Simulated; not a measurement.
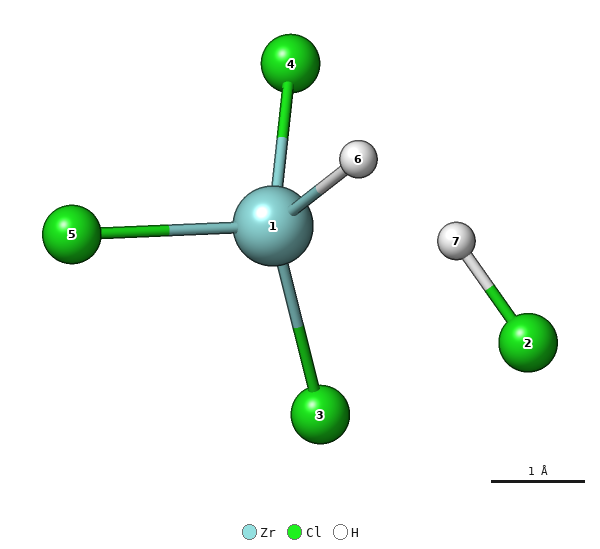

The input geometry (ball-and-stick view, seen at a tilt; atoms are numbered from 1 in the order of the input). Sticks mark near contacts. Bond lengths as drawn: Cl–H 1.35 Å, Cl–Zr 2.34 to 2.36 Å and H–Zr 1.88 Å.

Molecular dynamics of ZrH2Cl4 (part 1 of 4)

ZrH2Cl4, computed with RKS BLYP/def2-SVP.

It belongs to a series of runs on one base structure; here: dynamics from the highest image of the converged band. Figures and captions count atoms from 1; the log counts them from 0 in places.

**Input**
```yaml
crystal:
  periodic: [false, false, false]
  atoms:
    - { symbol: Zr, position_ang: [-0.41136, 0.0, -0.378222] }
    - { symbol: Cl, position_ang: [-0.273667, 0.0, 3.125266] }
    - { symbol: Cl, position_ang: [1.893424, 0.0, 0.135403] }
    - { symbol: Cl, position_ang: [-0.937593, 1.920272, -1.610446] }
    - { symbol: Cl, position_ang: [-0.937593, -1.920272, -1.610446] }
    - { symbol: H, position_ang: [-1.811087, 0.0, 0.881966] }
    - { symbol: H, position_ang: [-1.253424, 0.0, 2.19718] }
basis:
  gaussian: { orbitals: def2-SVP }
hamiltonian:
  xc: blyp
md:
  timestep: 0.5
  n_steps: 200
  ensemble: nve
  temperature: 300.0
  initial_velocities: maxwell_boltzmann
  seed: 6599
```

Machine: 4 threads of Arm Neoverse V1, 24 GiB of memory available, shared host.

Launch command:
```bash
dft run input.yaml --threads 4 --pin off --max-ram 5120MiB --backend cpu --events-out ev --progress --plain --runs-dir out
```

**What the program printed**
```
Engine: dft, aarch64-unknown-linux-gnu
Functional definition: BLYP
  parameter beta = 0.0042
  parameter a = 0.04918
  parameter b = 0.132
  parameter c = 0.2533
  parameter d = 0.349
  exchange = b88_x(beta = beta)
  correlation = lyp_c(a = a, b = b, c = c, d = d)
1174 factors; their error is unknown
mean field evaluation 1: about -51391.5522 eV, gradient 2.1e1 eV
mean field evaluation 2: about -51390.0342 eV, gradient 3.2e1 eV
mean field evaluation 4: about -51392.7587 eV, gradient 2.6e0 eV
mean field evaluation 8: about -51392.7180 eV, gradient 1.2e-1 eV
mean field evaluation 16: about -51392.7180 eV, gradient 6.2e-5 eV
mean field -51392.71801067 eV, -1888.6475516567 hartree, gradient 6.2e-5 eV, S^2 0.000000; 0 other end points of the search recorded, 0 dependent functions left out
the calculation of the forces begins
reference -51392.71845527 eV, -1888.6475679954 hartree; 41, 41 occupied and 72, 72 virtual orbitals, 1174 factors
md step     0: t =     0.00 fs  T =   300.0 K  F+E_penalty+E_count = -51392.71801067 eV  E_kin = 0.193890 eV  conserved = -51392.52412067 eV  (29 SCF iters)
these checks for a lower state are left out or cut short: starts, cluster_reference, orbital_swaps, neighbouring_geometries, increment
1174 factors; their error is unknown
mean field -51392.71702629 eV, -1888.6475154815 hartree, gradient 1.5e-5 eV, S^2 0.000000; 0 other end points of the search recorded, 0 dependent functions left out
the calculation of the forces begins
reference -51392.71747091 eV, -1888.6475318208 hartree; 41, 41 occupied and 72, 72 virtual orbitals, 1174 factors
md step     1: t =     0.50 fs  T =   298.5 K  F+E_penalty+E_count = -51392.71702629 eV  E_kin = 0.192904 eV  conserved = -51392.52412255 eV  (32 SCF iters)
[... from here on the SCF iterations and repeated set-up lines of each step are left out, up to the last step ...]
md step     2: t =     1.00 fs  T =   294.4 K  F+E_penalty+E_count = -51392.71439334 eV  E_kin = 0.190286 eV  conserved = -51392.52410767 eV  (32 SCF iters)
md step     3: t =     1.50 fs  T =   288.3 K  F+E_penalty+E_count = -51392.71038782 eV  E_kin = 0.186312 eV  conserved = -51392.52407630 eV  (32 SCF iters)
md step     4: t =     2.00 fs  T =   280.8 K  F+E_penalty+E_count = -51392.70553899 eV  E_kin = 0.181507 eV  conserved = -51392.52403232 eV  (32 SCF iters)
md step     5: t =     2.50 fs  T =   273.2 K  F+E_penalty+E_count = -51392.70055269 eV  E_kin = 0.176566 eV  conserved = -51392.52398633 eV  (32 SCF iters)
md step     6: t =     3.00 fs  T =   266.5 K  F+E_penalty+E_count = -51392.69615833 eV  E_kin = 0.172208 eV  conserved = -51392.52394995 eV  (32 SCF iters)
md step     7: t =     3.50 fs  T =   261.5 K  F+E_penalty+E_count = -51392.69292683 eV  E_kin = 0.168993 eV  conserved = -51392.52393385 eV  (32 SCF iters)
md step     8: t =     4.00 fs  T =   258.7 K  F+E_penalty+E_count = -51392.69111076 eV  E_kin = 0.167168 eV  conserved = -51392.52394289 eV  (32 SCF iters)
md step     9: t =     4.50 fs  T =   257.8 K  F+E_penalty+E_count = -51392.69057091 eV  E_kin = 0.166596 eV  conserved = -51392.52397451 eV  (32 SCF iters)
md step    10: t =     5.00 fs  T =   258.1 K  F+E_penalty+E_count = -51392.69081724 eV  E_kin = 0.166798 eV  conserved = -51392.52401899 eV  (32 SCF iters)
md step    11: t =     5.50 fs  T =   258.5 K  F+E_penalty+E_count = -51392.69115330 eV  E_kin = 0.167089 eV  conserved = -51392.52406411 eV  (32 SCF iters)
md step    12: t =     6.00 fs  T =   258.0 K  F+E_penalty+E_count = -51392.69086723 eV  E_kin = 0.166769 eV  conserved = -51392.52409856 eV  (32 SCF iters)
md step    13: t =     6.50 fs  T =   255.8 K  F+E_penalty+E_count = -51392.68940786 eV  E_kin = 0.165293 eV  conserved = -51392.52411529 eV  (32 SCF iters)
md step    14: t =     7.00 fs  T =   251.3 K  F+E_penalty+E_count = -51392.68649648 eV  E_kin = 0.162384 eV  conserved = -51392.52411252 eV  (31 SCF iters)
md step    15: t =     7.50 fs  T =   244.6 K  F+E_penalty+E_count = -51392.68215741 eV  E_kin = 0.158064 eV  conserved = -51392.52409338 eV  (32 SCF iters)
md step    16: t =     8.00 fs  T =   236.1 K  F+E_penalty+E_count = -51392.67667668 eV  E_kin = 0.152613 eV  conserved = -51392.52406333 eV  (32 SCF iters)
md step    17: t =     8.50 fs  T =   226.7 K  F+E_penalty+E_count = -51392.67051793 eV  E_kin = 0.146489 eV  conserved = -51392.52402873 eV  (33 SCF iters)
md step    18: t =     9.00 fs  T =   217.0 K  F+E_penalty+E_count = -51392.66422226 eV  E_kin = 0.140227 eV  conserved = -51392.52399551 eV  (29 SCF iters)
md step    19: t =     9.50 fs  T =   207.9 K  F+E_penalty+E_count = -51392.65831340 eV  E_kin = 0.134346 eV  conserved = -51392.52396777 eV  (32 SCF iters)
md step    20: t =    10.00 fs  T =   200.0 K  F+E_penalty+E_count = -51392.65322413 eV  E_kin = 0.129274 eV  conserved = -51392.52394979 eV  (33 SCF iters)
md step    21: t =    10.50 fs  T =   193.9 K  F+E_penalty+E_count = -51392.64924017 eV  E_kin = 0.125297 eV  conserved = -51392.52394283 eV  (33 SCF iters)
md step    22: t =    11.00 fs  T =   189.6 K  F+E_penalty+E_count = -51392.64647220 eV  E_kin = 0.122525 eV  conserved = -51392.52394744 eV  (32 SCF iters)
md step    23: t =    11.50 fs  T =   187.0 K  F+E_penalty+E_count = -51392.64484610 eV  E_kin = 0.120883 eV  conserved = -51392.52396307 eV  (33 SCF iters)
md step    24: t =    12.00 fs  T =   185.9 K  F+E_penalty+E_count = -51392.64411332 eV  E_kin = 0.120125 eV  conserved = -51392.52398790 eV  (33 SCF iters)
md step    25: t =    12.50 fs  T =   185.5 K  F+E_penalty+E_count = -51392.64388112 eV  E_kin = 0.119862 eV  conserved = -51392.52401878 eV  (32 SCF iters)
md step    26: t =    13.00 fs  T =   185.1 K  F+E_penalty+E_count = -51392.64366433 eV  E_kin = 0.119613 eV  conserved = -51392.52405133 eV  (32 SCF iters)
md step    27: t =    13.50 fs  T =   183.9 K  F+E_penalty+E_count = -51392.64295844 eV  E_kin = 0.118879 eV  conserved = -51392.52407980 eV  (32 SCF iters)
md step    28: t =    14.00 fs  T =   181.4 K  F+E_penalty+E_count = -51392.64133187 eV  E_kin = 0.117234 eV  conserved = -51392.52409775 eV  (32 SCF iters)
md step    29: t =    14.50 fs  T =   177.1 K  F+E_penalty+E_count = -51392.63852706 eV  E_kin = 0.114428 eV  conserved = -51392.52409944 eV  (32 SCF iters)
md step    30: t =    15.00 fs  T =   170.9 K  F+E_penalty+E_count = -51392.63454931 eV  E_kin = 0.110468 eV  conserved = -51392.52408111 eV  (32 SCF iters)
md step    31: t =    15.50 fs  T =   163.5 K  F+E_penalty+E_count = -51392.62971665 eV  E_kin = 0.105673 eV  conserved = -51392.52404391 eV  (32 SCF iters)
md step    32: t =    16.00 fs  T =   155.7 K  F+E_penalty+E_count = -51392.62463748 eV  E_kin = 0.100643 eV  conserved = -51392.52399459 eV  (32 SCF iters)
md step    33: t =    16.50 fs  T =   148.8 K  F+E_penalty+E_count = -51392.62010101 eV  E_kin = 0.096156 eV  conserved = -51392.52394498 eV  (33 SCF iters)
md step    34: t =    17.00 fs  T =   143.9 K  F+E_penalty+E_count = -51392.61689113 eV  E_kin = 0.092982 eV  conserved = -51392.52390906 eV  (24 SCF iters)
md step    35: t =    17.50 fs  T =   141.8 K  F+E_penalty+E_count = -51392.61557140 eV  E_kin = 0.091673 eV  conserved = -51392.52389806 eV  (25 SCF iters)
md step    36: t =    18.00 fs  T =   143.0 K  F+E_penalty+E_count = -51392.61631304 eV  E_kin = 0.092397 eV  conserved = -51392.52391617 eV  (25 SCF iters)
md step    37: t =    18.50 fs  T =   146.8 K  F+E_penalty+E_count = -51392.61883167 eV  E_kin = 0.094873 eV  conserved = -51392.52395865 eV  (28 SCF iters)
md step    38: t =    19.00 fs  T =   152.3 K  F+E_penalty+E_count = -51392.62245989 eV  E_kin = 0.098446 eV  conserved = -51392.52401367 eV  (32 SCF iters)
md step    39: t =    19.50 fs  T =   158.2 K  F+E_penalty+E_count = -51392.62632909 eV  E_kin = 0.102262 eV  conserved = -51392.52406669 eV  (32 SCF iters)
md step    40: t =    20.00 fs  T =   163.2 K  F+E_penalty+E_count = -51392.62959427 eV  E_kin = 0.105489 eV  conserved = -51392.52410529 eV  (32 SCF iters)
md step    41: t =    20.50 fs  T =   166.3 K  F+E_penalty+E_count = -51392.63162866 eV  E_kin = 0.107506 eV  conserved = -51392.52412240 eV  (32 SCF iters)
md step    42: t =    21.00 fs  T =   167.1 K  F+E_penalty+E_count = -51392.63213835 eV  E_kin = 0.108022 eV  conserved = -51392.52411676 eV  (32 SCF iters)
md step    43: t =    21.50 fs  T =   165.7 K  F+E_penalty+E_count = -51392.63118491 eV  E_kin = 0.107092 eV  conserved = -51392.52409260 eV  (31 SCF iters)
md step    44: t =    22.00 fs  T =   162.6 K  F+E_penalty+E_count = -51392.62912962 eV  E_kin = 0.105073 eV  conserved = -51392.52405690 eV  (31 SCF iters)
md step    45: t =    22.50 fs  T =   158.6 K  F+E_penalty+E_count = -51392.62653049 eV  E_kin = 0.102515 eV  conserved = -51392.52401599 eV  (31 SCF iters)
md step    46: t =    23.00 fs  T =   154.8 K  F+E_penalty+E_count = -51392.62402787 eV  E_kin = 0.100050 eV  conserved = -51392.52397738 eV  (33 SCF iters)
md step    47: t =    23.50 fs  T =   152.1 K  F+E_penalty+E_count = -51392.62223084 eV  E_kin = 0.098284 eV  conserved = -51392.52394696 eV  (33 SCF iters)
md step    48: t =    24.00 fs  T =   151.2 K  F+E_penalty+E_count = -51392.62162432 eV  E_kin = 0.097696 eV  conserved = -51392.52392827 eV  (33 SCF iters)
md step    49: t =    24.50 fs  T =   152.5 K  F+E_penalty+E_count = -51392.62250358 eV  E_kin = 0.098579 eV  conserved = -51392.52392420 eV  (25 SCF iters)
md step    50: t =    25.00 fs  T =   156.3 K  F+E_penalty+E_count = -51392.62493313 eV  E_kin = 0.100998 eV  conserved = -51392.52393526 eV  (25 SCF iters)
md step    51: t =    25.50 fs  T =   162.1 K  F+E_penalty+E_count = -51392.62873746 eV  E_kin = 0.104777 eV  conserved = -51392.52396019 eV  (24 SCF iters)
md step    52: t =    26.00 fs  T =   169.5 K  F+E_penalty+E_count = -51392.63352211 eV  E_kin = 0.109526 eV  conserved = -51392.52399575 eV  (32 SCF iters)
md step    53: t =    26.50 fs  T =   177.5 K  F+E_penalty+E_count = -51392.63872783 eV  E_kin = 0.114691 eV  conserved = -51392.52403659 eV  (33 SCF iters)
md step    54: t =    27.00 fs  T =   185.1 K  F+E_penalty+E_count = -51392.64371722 eV  E_kin = 0.119642 eV  conserved = -51392.52407561 eV  (33 SCF iters)
md step    55: t =    27.50 fs  T =   191.5 K  F+E_penalty+E_count = -51392.64788806 eV  E_kin = 0.123783 eV  conserved = -51392.52410475 eV  (32 SCF iters)
md step    56: t =    28.00 fs  T =   196.0 K  F+E_penalty+E_count = -51392.65079966 eV  E_kin = 0.126683 eV  conserved = -51392.52411692 eV  (28 SCF iters)
md step    57: t =    28.50 fs  T =   198.3 K  F+E_penalty+E_count = -51392.65228541 eV  E_kin = 0.128178 eV  conserved = -51392.52410705 eV  (32 SCF iters)
md step    58: t =    29.00 fs  T =   198.7 K  F+E_penalty+E_count = -51392.65252253 eV  E_kin = 0.128447 eV  conserved = -51392.52407565 eV  (32 SCF iters)
md step    59: t =    29.50 fs  T =   198.0 K  F+E_penalty+E_count = -51392.65202111 eV  E_kin = 0.127992 eV  conserved = -51392.52402898 eV  (33 SCF iters)
md step    60: t =    30.00 fs  T =   197.3 K  F+E_penalty+E_count = -51392.65151999 eV  E_kin = 0.127541 eV  conserved = -51392.52397947 eV  (33 SCF iters)
md step    61: t =    30.50 fs  T =   197.8 K  F+E_penalty+E_count = -51392.65179824 eV  E_kin = 0.127857 eV  conserved = -51392.52394105 eV  (33 SCF iters)
md step    62: t =    31.00 fs  T =   200.4 K  F+E_penalty+E_count = -51392.65345679 eV  E_kin = 0.129532 eV  conserved = -51392.52392465 eV  (33 SCF iters)
md step    63: t =    31.50 fs  T =   205.5 K  F+E_penalty+E_count = -51392.65674350 eV  E_kin = 0.132808 eV  conserved = -51392.52393598 eV  (31 SCF iters)
md step    64: t =    32.00 fs  T =   212.8 K  F+E_penalty+E_count = -51392.66147917 eV  E_kin = 0.137509 eV  conserved = -51392.52397041 eV  (31 SCF iters)
md step    65: t =    32.50 fs  T =   221.4 K  F+E_penalty+E_count = -51392.66712044 eV  E_kin = 0.143103 eV  conserved = -51392.52401716 eV  (31 SCF iters)
md step    66: t =    33.00 fs  T =   230.3 K  F+E_penalty+E_count = -51392.67292259 eV  E_kin = 0.148860 eV  conserved = -51392.52406283 eV  (32 SCF iters)
md step    67: t =    33.50 fs  T =   238.3 K  F+E_penalty+E_count = -51392.67814230 eV  E_kin = 0.154045 eV  conserved = -51392.52409700 eV  (32 SCF iters)
md step    68: t =    34.00 fs  T =   244.6 K  F+E_penalty+E_count = -51392.68220712 eV  E_kin = 0.158094 eV  conserved = -51392.52411319 eV  (32 SCF iters)
md step    69: t =    34.50 fs  T =   248.7 K  F+E_penalty+E_count = -51392.68481493 eV  E_kin = 0.160703 eV  conserved = -51392.52411146 eV  (31 SCF iters)
md step    70: t =    35.00 fs  T =   250.4 K  F+E_penalty+E_count = -51392.68594665 eV  E_kin = 0.161852 eV  conserved = -51392.52409499 eV  (32 SCF iters)
md step    71: t =    35.50 fs  T =   250.3 K  F+E_penalty+E_count = -51392.68581895 eV  E_kin = 0.161750 eV  conserved = -51392.52406942 eV  (31 SCF iters)
md step    72: t =    36.00 fs  T =   248.7 K  F+E_penalty+E_count = -51392.68480136 eV  E_kin = 0.160761 eV  conserved = -51392.52404055 eV  (31 SCF iters)
md step    73: t =    36.50 fs  T =   246.5 K  F+E_penalty+E_count = -51392.68332780 eV  E_kin = 0.159315 eV  conserved = -51392.52401288 eV  (31 SCF iters)
md step    74: t =    37.00 fs  T =   244.2 K  F+E_penalty+E_count = -51392.68182143 eV  E_kin = 0.157832 eV  conserved = -51392.52398980 eV  (29 SCF iters)
md step    75: t =    37.50 fs  T =   242.4 K  F+E_penalty+E_count = -51392.68063918 eV  E_kin = 0.156666 eV  conserved = -51392.52397353 eV  (32 SCF iters)
md step    76: t =    38.00 fs  T =   241.5 K  F+E_penalty+E_count = -51392.68003691 eV  E_kin = 0.156072 eV  conserved = -51392.52396451 eV  (32 SCF iters)
md step    77: t =    38.50 fs  T =   241.7 K  F+E_penalty+E_count = -51392.68015492 eV  E_kin = 0.156192 eV  conserved = -51392.52396328 eV  (31 SCF iters)
md step    78: t =    39.00 fs  T =   243.0 K  F+E_penalty+E_count = -51392.68101392 eV  E_kin = 0.157045 eV  conserved = -51392.52396900 eV  (33 SCF iters)
md step    79: t =    39.50 fs  T =   245.3 K  F+E_penalty+E_count = -51392.68252372 eV  E_kin = 0.158543 eV  conserved = -51392.52398073 eV  (33 SCF iters)
md step    80: t =    40.00 fs  T =   248.3 K  F+E_penalty+E_count = -51392.68449777 eV  E_kin = 0.160500 eV  conserved = -51392.52399745 eV  (33 SCF iters)
md step    81: t =    40.50 fs  T =   251.7 K  F+E_penalty+E_count = -51392.68667249 eV  E_kin = 0.162655 eV  conserved = -51392.52401706 eV  (34 SCF iters)
md step    82: t =    41.00 fs  T =   254.8 K  F+E_penalty+E_count = -51392.68873428 eV  E_kin = 0.164696 eV  conserved = -51392.52403781 eV  (33 SCF iters)
md step    83: t =    41.50 fs  T =   257.3 K  F+E_penalty+E_count = -51392.69034980 eV  E_kin = 0.166292 eV  conserved = -51392.52405781 eV  (32 SCF iters)
md step    84: t =    42.00 fs  T =   258.6 K  F+E_penalty+E_count = -51392.69120112 eV  E_kin = 0.167127 eV  conserved = -51392.52407460 eV  (32 SCF iters)
md step    85: t =    42.50 fs  T =   258.3 K  F+E_penalty+E_count = -51392.69102475 eV  E_kin = 0.166939 eV  conserved = -51392.52408541 eV  (32 SCF iters)
md step    86: t =    43.00 fs  T =   256.2 K  F+E_penalty+E_count = -51392.68965163 eV  E_kin = 0.165563 eV  conserved = -51392.52408830 eV  (33 SCF iters)
md step    87: t =    43.50 fs  T =   252.1 K  F+E_penalty+E_count = -51392.68703960 eV  E_kin = 0.162958 eV  conserved = -51392.52408188 eV  (32 SCF iters)
md step    88: t =    44.00 fs  T =   246.4 K  F+E_penalty+E_count = -51392.68329360 eV  E_kin = 0.159227 eV  conserved = -51392.52406620 eV  (32 SCF iters)
md step    89: t =    44.50 fs  T =   239.2 K  F+E_penalty+E_count = -51392.67866381 eV  E_kin = 0.154621 eV  conserved = -51392.52404311 eV  (32 SCF iters)
md step    90: t =    45.00 fs  T =   231.3 K  F+E_penalty+E_count = -51392.67351600 eV  E_kin = 0.149500 eV  conserved = -51392.52401605 eV  (32 SCF iters)
md step    91: t =    45.50 fs  T =   223.2 K  F+E_penalty+E_count = -51392.66827553 eV  E_kin = 0.144286 eV  conserved = -51392.52398975 eV  (32 SCF iters)
md step    92: t =    46.00 fs  T =   215.7 K  F+E_penalty+E_count = -51392.66335316 eV  E_kin = 0.139384 eV  conserved = -51392.52396956 eV  (30 SCF iters)
md step    93: t =    46.50 fs  T =   209.0 K  F+E_penalty+E_count = -51392.65906759 eV  E_kin = 0.135109 eV  conserved = -51392.52395879 eV  (32 SCF iters)
md step    94: t =    47.00 fs  T =   203.7 K  F+E_penalty+E_count = -51392.65558932 eV  E_kin = 0.131631 eV  conserved = -51392.52395882 eV  (32 SCF iters)
md step    95: t =    47.50 fs  T =   199.5 K  F+E_penalty+E_count = -51392.65291822 eV  E_kin = 0.128949 eV  conserved = -51392.52396888 eV  (33 SCF iters)
md step    96: t =    48.00 fs  T =   196.4 K  F+E_penalty+E_count = -51392.65090055 eV  E_kin = 0.126916 eV  conserved = -51392.52398503 eV  (33 SCF iters)
md step    97: t =    48.50 fs  T =   193.8 K  F+E_penalty+E_count = -51392.64928353 eV  E_kin = 0.125280 eV  conserved = -51392.52400346 eV  (32 SCF iters)
md step    98: t =    49.00 fs  T =   191.5 K  F+E_penalty+E_count = -51392.64778166 eV  E_kin = 0.123763 eV  conserved = -51392.52401875 eV  (32 SCF iters)
md step    99: t =    49.50 fs  T =   188.9 K  F+E_penalty+E_count = -51392.64614664 eV  E_kin = 0.122118 eV  conserved = -51392.52402832 eV  (32 SCF iters)
md step   100: t =    50.00 fs  T =   186.0 K  F+E_penalty+E_count = -51392.64421308 eV  E_kin = 0.120182 eV  conserved = -51392.52403101 eV  (32 SCF iters)
md step   101: t =    50.50 fs  T =   182.4 K  F+E_penalty+E_count = -51392.64191989 eV  E_kin = 0.117893 eV  conserved = -51392.52402722 eV  (33 SCF iters)
md step   102: t =    51.00 fs  T =   178.4 K  F+E_penalty+E_count = -51392.63930604 eV  E_kin = 0.115287 eV  conserved = -51392.52401856 eV  (33 SCF iters)
md step   103: t =    51.50 fs  T =   174.0 K  F+E_penalty+E_count = -51392.63648756 eV  E_kin = 0.112480 eV  conserved = -51392.52400718 eV  (33 SCF iters)
md step   104: t =    52.00 fs  T =   169.6 K  F+E_penalty+E_count = -51392.63362522 eV  E_kin = 0.109630 eV  conserved = -51392.52399530 eV  (32 SCF iters)
md step   105: t =    52.50 fs  T =   165.4 K  F+E_penalty+E_count = -51392.63089104 eV  E_kin = 0.106906 eV  conserved = -51392.52398475 eV  (32 SCF iters)
md step   106: t =    53.00 fs  T =   161.6 K  F+E_penalty+E_count = -51392.62843999 eV  E_kin = 0.104463 eV  conserved = -51392.52397691 eV  (32 SCF iters)
```

Run time: the BLYP/def2-SVP dynamics run behind this (7 atoms in its input) took 6.1 min (wall time) on 4 threads of Arm Neoverse V1. The machine was shared, so the time is rough. The program was a development build.
